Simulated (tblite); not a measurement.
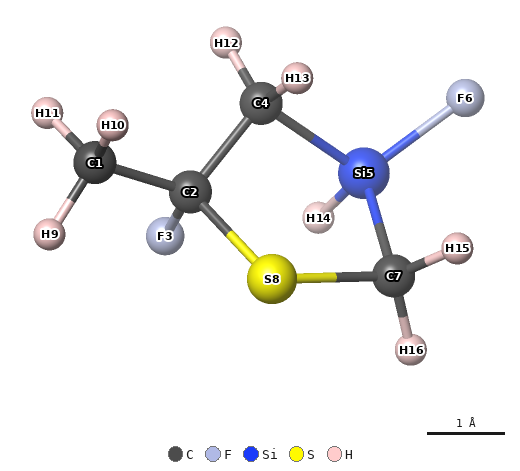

Starting structure of C4H8F2SSi. Style: ball-and-stick. Shown at a tilt.

The calculation used GFN2-xTB geometry optimisation, gas phase (tblite).

```xyz
16

C     2.3106   -0.2488   -0.2252
C     0.8624   -0.1697    0.2031
F     0.7636    0.0230    1.5855
C     0.0853    0.9445   -0.4536
Si   -1.5880    0.6886    0.3834
F    -2.7788    1.6638   -0.2878
C    -1.8389   -1.1241   -0.0303
S    -0.0952   -1.6303   -0.2433
H     2.7666   -1.1017    0.3377
H     2.4168   -0.3664   -1.3146
H     2.8321    0.6617    0.1483
H     0.4965    1.9333   -0.2680
H    -0.0670    0.7025   -1.5148
H    -1.4263    0.8647    1.8240
H    -2.4124   -1.1733   -0.9651
H    -2.3348   -1.6590    0.8094
```

**What does the optimiser find from here?**

H14 moves most after the best rigid fit: 0.85 Å. By element the largest moves are H 0.85 Å, F 0.58 Å, C 0.27 Å, Si 0.17 Å, S 0.16 Å. Among the contacts that change: Si5–F6 1.679 → 1.615 Å, C2–S8 1.803 → 1.839 Å, C1–H9 1.119 → 1.088 Å, Si5–C7 1.876 → 1.903 Å. Bond angles that change, for instance: C4–Si5–H14 108.8° → 117.0°, Si5–C7–S8 99.5° → 107.5°, C2–C4–Si5 99.4° → 106.2°. Among other motions, torsion angles change about C4–Si5 by about 30°, Si5–C7 by about 30°. The energy falls by 13.2 kcal/mol in 94 geometry steps.

Step by step:

| step | E − E(0), kcal/mol |
| --- | --- |
| 0 | 0.00 |
| 1 | -4.52 |
| 2 | -7.31 |
| 3 | -8.16 |
| 4 | -9.04 |
| 5 | -9.44 |
| 6 | -9.91 |
| 7 | -10.26 |
| 8 | -10.61 |
| 9 | -10.84 |
| 10 | -11.03 |
| 14 | -11.54 |
| 19 | -11.95 |
| 23 | -12.36 |
| 28 | -12.69 |
| 32 | -12.81 |
| 37 | -12.97 |
| 41 | -13.02 |
| 45 | -13.04 |
| 50 | -13.07 |
| 54 | -13.08 |
| 59 | -13.10 |
| 63 | -13.12 |
| 67 | -13.14 |
| 72 | -13.18 |
| 76 | -13.20 |
| 81 | -13.22 |
| 85 | -13.22 |
| 90 | -13.23 |
| 94 | -13.23 |

The structure at the end:

```xyz
16

C     2.2777   -0.3078   -0.3358
C     0.8564   -0.2161    0.1820
F     0.8894   -0.2649    1.5727
C     0.1120    1.0518   -0.2095
Si   -1.6997    0.7792    0.2884
F    -2.6640    1.4504   -0.8198
C    -1.7634   -1.1153    0.1172
S    -0.1002   -1.6775   -0.3941
H     2.7521   -1.2050    0.0554
H     2.2694   -0.3570   -1.4208
H     2.8473    0.5616   -0.0129
H     0.5862    1.9006    0.2821
H     0.2055    1.1932   -1.2867
H    -2.1118    1.2936    1.5787
H    -2.4525   -1.4527   -0.6538
H    -2.0120   -1.6253    1.0455
```

The end point in the same view:

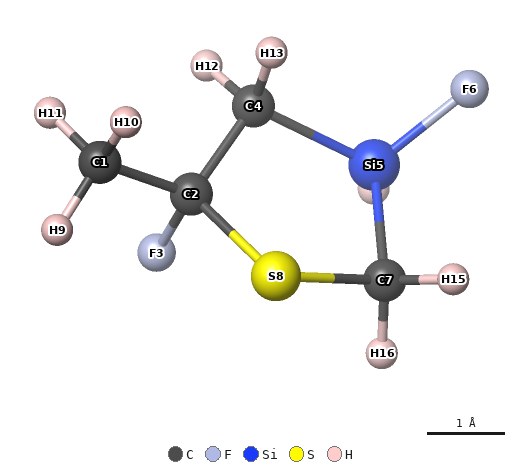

Timing: a run of the GFN2-xTB geometry optimisation behind this (16 atoms in its input) took 1.1 s of wall time on one thread of Arm Neoverse N1, with a peak memory of 0.18 GiB. The host was shared, so the time is rough.
